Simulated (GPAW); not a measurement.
# Where the electrons go in AlRu

AlRu, cubic, space group Pm3̄m (No. 221), a = 3.006 Å. Plotted is the density by PBE in GPAW (a 450 eV cutoff and 8 × 8 × 8 k-points) minus the superposed densities of free spherical atoms, in a plane that holds the shortest Ru–Al distance. The cell and the atoms were relaxed with PBE first. Red marks more electrons than in the free atoms, blue fewer; grey discs hide the 0.65 Å about each nucleus in or near the plane. Values under −0.14 e/Å³, found near nuclei, share the last colour.

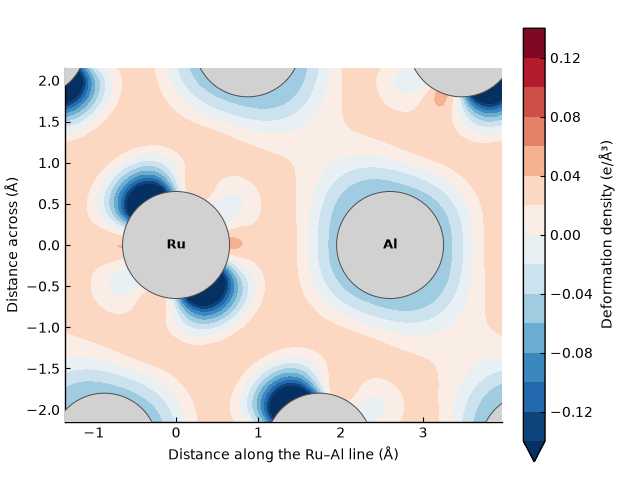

Ru and Al are 2.60 Å apart. Halfway between them the deformation density is 0.038 e/Å³. In the whole cell, more than half an ångström from the nuclei, the deformation density runs from −0.446 to 0.090 e/Å³. The structure is taken as given: this run doesn't tell whether it is the form that the compound takes at room conditions.

Unless a measurement is named, the values are calculated.

The run (GPAW, SCF and density, PBE, AlRu, 2 atoms, k-mesh 8×8×8, cutoff 450 eV) took 5.7 s on 4 MPI ranks of Arm Neoverse V1, shared host.
